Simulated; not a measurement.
# Transmission over the surface Brillouin zone: Σ5(210) grain boundary in fcc Rh with Ti (substitutional)

Electrons pass Σ5(210) grain boundary in fcc Rh with Ti (substitutional) along the stacking direction (PBE). Each point is one wave vector in the plane, which is kept on the way through; one spin is counted, at the Fermi level. The mesh has 18 × 18 points. The cell repeats in the plane, so there is one such atom to every 16 Å².

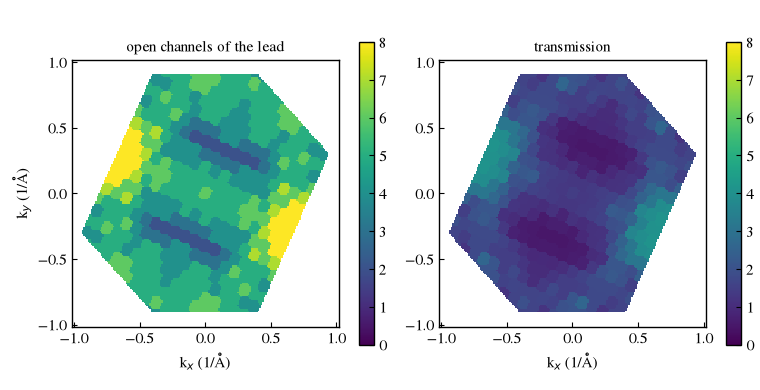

Averaged over the zone the lead offers 4.90 channels a cell and 1.7 pass, 35 %.

Unless a measurement is named, the values are calculated.

The run (SCF and transmission, PBE, TiRh47, 48 atoms, k-mesh 7×7×1, cutoff 420 eV) took 6.4 min on 4 threads of Intel Xeon 6975P-C (Granite Rapids), shared host.
